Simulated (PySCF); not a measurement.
# Ge2 (triplet): the SCF solver's settings

The same problem is solved with other solver options, one edit a run.

Computed with PySCF 2.14.0. Level: each script names its method and basis.

1 further run of the same task is left out (it didn't finish).

## (1) Starting geometry

Ge2 (triplet): 2 atoms, charge 0, spin multiplicity 3.

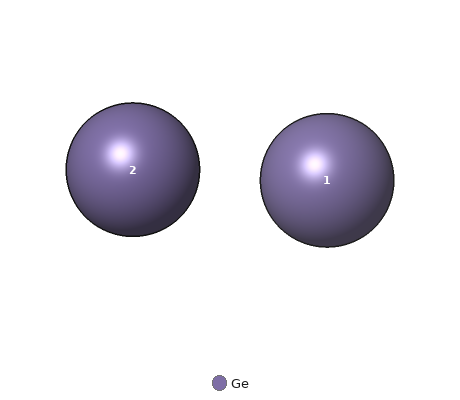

Start geometry, drawn with germanium purple; atoms are numbered from 1 in the order of the file.

## (2) The run that the others are compared with

Input file input.py:

```python
from pyscf import gto, scf

mol = gto.M(
    atom='Ge 0 0 0; Ge 0 0 2.088',
    basis='cc-pvdz',
    charge=0,
    spin=2,
    verbose=3,
)
mf = scf.UHF(mol)
mf.kernel()
mf.nuc_grad_method().kernel()
mf.dip_moment()
print('orbital energies (hartree):', [e[max(0, n-3):n+3].round(4) for e, n in zip(mf.mo_energy, mol.nelec)])
```

Run with:

```
$ python input.py
```

The log of this run is left out.

Base result: E(SCF) = -4150.599764 Eh, ⟨S²⟩ = 2.018, μ = 0.00 D, gradient on the second atom -0.0775 Eh/bohr.

The bond length is a typed value, not an optimised one. The triplet is typed in the script; nothing here shows that it is the ground state.

## (3) Damping 0.95

Run 1 changes damping: none → 0.95.

Changes to input.py since step 2:

```diff
@@ -10,2 +10,4 @@
 mf = scf.UHF(mol)
+mf.damp = 0.95
+mf.diis_start_cycle = 8
 mf.kernel()
```

Run with:

```
$ python input.py
```

The log of the run:

```text
WARN: HOMO -0.126147991706763 >= LUMO -0.160588288998386

WARN: HOMO -0.136657803346297 >= LUMO -0.15404564651018

WARN: HOMO -0.146634563302242 >= LUMO -0.147770553107643

converged SCF energy = -4150.59976409859  <S^2> = 2.0181793  2S+1 = 3.0120952
--------------- UHF gradients ---------------
         x                y                z
0 Ge     0.0000000000    -0.0000000000     0.0774506098
1 Ge    -0.0000000000     0.0000000000    -0.0774506098
----------------------------------------------
Dipole moment(X, Y, Z, Debye):  0.00000, -0.00000, -0.00000
orbital energies (hartree): [array([-0.3395, -0.3236, -0.2893,  0.0277,  0.0507,  0.1665]), array([-0.6647, -0.4048, -0.2707, -0.0128, -0.0128,  0.0678])]
```

It took 5.6 s on 1 thread, shared host.

Outcome: E(SCF) = -4150.599764 Eh (no change), ⟨S²⟩ = 2.018, μ = 0.00 D, gradient on the second atom -0.0775 Eh/bohr.

The script also starts DIIS later, which adds to the count of cycles.

## (4) DIIS space 2

Run 2 changes DIIS space: default → 2.

Changes to input.py since step 2:

```diff
@@ -10,2 +10,3 @@
 mf = scf.UHF(mol)
+mf.diis_space = 2
 mf.kernel()
```

Run with:

```
$ python input.py
```

The log of the run:

```text
WARN: HOMO -0.126147991706763 >= LUMO -0.160588288998386

converged SCF energy = -4150.59976409859  <S^2> = 2.0181787  2S+1 = 3.0120947
--------------- UHF gradients ---------------
         x                y                z
0 Ge    -0.0000000000    -0.0000000000     0.0774506049
1 Ge     0.0000000000     0.0000000000    -0.0774506049
----------------------------------------------
Dipole moment(X, Y, Z, Debye):  0.00000, -0.00000,  0.00000
orbital energies (hartree): [array([-0.3395, -0.3236, -0.2893,  0.0277,  0.0507,  0.1665]), array([-0.6647, -0.4048, -0.2707, -0.0128, -0.0128,  0.0678])]
```

Wall time 5.7 s (1 thread, shared host).

This run: E(SCF) = -4150.599764 Eh (no change), ⟨S²⟩ = 2.018, μ = 0.00 D, gradient on the second atom -0.0775 Eh/bohr.

## (5) DIIS space 4

Run 3 changes DIIS space: default → 4.

Changes to input.py since step 2:

```diff
@@ -10,2 +10,3 @@
 mf = scf.UHF(mol)
+mf.diis_space = 4
 mf.kernel()
```

Run with:

```
$ python input.py
```

The log of the run:

```text
WARN: HOMO -0.126147991706763 >= LUMO -0.160588288998386

converged SCF energy = -4150.59976409858  <S^2> = 2.0181796  2S+1 = 3.0120954
--------------- UHF gradients ---------------
         x                y                z
0 Ge    -0.0000000000     0.0000000000     0.0774503045
1 Ge     0.0000000000    -0.0000000000    -0.0774503045
----------------------------------------------
Dipole moment(X, Y, Z, Debye):  0.00000, -0.00000,  0.00000
orbital energies (hartree): [array([-0.3395, -0.3236, -0.2893,  0.0277,  0.0507,  0.1665]), array([-0.6647, -0.4048, -0.2707, -0.0128, -0.0128,  0.0678])]
```

Wall time 5.5 s (1 thread, shared host).

This run: E(SCF) = -4150.599764 Eh (no change), ⟨S²⟩ = 2.018, μ = 0.00 D, gradient on the second atom -0.0775 Eh/bohr.

## (6) Convergence threshold 1e-05 hartree

Run 4 changes convergence threshold: default → 1e-05 hartree.

Changes to input.py since step 2:

```diff
@@ -10,2 +10,3 @@
 mf = scf.UHF(mol)
+mf.conv_tol = 1e-05
 mf.kernel()
```

Run with:

```
$ python input.py
```

The log of the run:

```text
WARN: HOMO -0.126147991706763 >= LUMO -0.160588288998386

converged SCF energy = -4150.59976402235  <S^2> = 2.0181017  2S+1 = 3.0120436
--------------- UHF gradients ---------------
         x                y                z
0 Ge     0.0000000000     0.0000000000     0.0774310010
1 Ge    -0.0000000000    -0.0000000000    -0.0774310010
----------------------------------------------
Dipole moment(X, Y, Z, Debye):  0.00000, -0.00000, -0.00000
orbital energies (hartree): [array([-0.3395, -0.3236, -0.2893,  0.0276,  0.0506,  0.1665]), array([-0.6647, -0.4048, -0.2707, -0.0129, -0.0128,  0.0679])]
```

Wall time 5.4 s (1 thread, shared host).

This run: E(SCF) = -4150.599764 Eh (no change), ⟨S²⟩ = 2.018, μ = 0.00 D, gradient on the second atom -0.0774 Eh/bohr.

## (7) Cycle limit 8

Run 5 changes cycle limit: 50 → 8.

Changes to input.py since step 2:

```diff
@@ -10,2 +10,3 @@
 mf = scf.UHF(mol)
+mf.max_cycle = 8
 mf.kernel()
```

Run with:

```
$ python input.py
```

The log of the run:

```text
WARN: HOMO -0.126147991706763 >= LUMO -0.160588288998386

converged SCF energy = -4150.59976409859  <S^2> = 2.0181795  2S+1 = 3.0120953
--------------- UHF gradients ---------------
         x                y                z
0 Ge     0.0000000000    -0.0000000000     0.0774505542
1 Ge    -0.0000000000     0.0000000000    -0.0774505542
----------------------------------------------
Dipole moment(X, Y, Z, Debye):  0.00000, -0.00000,  0.00000
orbital energies (hartree): [array([-0.3395, -0.3236, -0.2893,  0.0277,  0.0507,  0.1665]), array([-0.6647, -0.4048, -0.2707, -0.0128, -0.0128,  0.0678])]
```

Run time: 5.6 s. Hardware: 1 thread, shared host.

This run: E(SCF) = -4150.599764 Eh (no change), ⟨S²⟩ = 2.018, μ = 0.00 D, gradient on the second atom -0.0775 Eh/bohr.

## (8) Comparison

| run | E(SCF) (hartree) | from base (eV) | gap, α spin (eV) |
| --- | --- | --- | --- |
| base | -4150.599764 | 0 | 8.63 |
| damping 0.95 | -4150.599764 | 0.0000 | 8.63 |
| DIIS space 2 | -4150.599764 | 0.0000 | 8.63 |
| DIIS space 4 | -4150.599764 | 0.0000 | 8.63 |
| convergence threshold 1e-05 hartree | -4150.599764 | 0.0000 | 8.62 |
| cycle limit 8 | -4150.599764 | 0.0000 | 8.63 |

Wall time on 1 thread, shared host, start-up included: base 5.6 s; damping 0.95 5.6 s; DIIS space 2 5.7 s; DIIS space 4 5.5 s; convergence threshold 1e-05 hartree 5.4 s; cycle limit 8 5.6 s.

No change of the SCF energy comes from damping 0.95 or DIIS space 2 or DIIS space 4 or convergence threshold 1e-05 hartree or cycle limit 8.
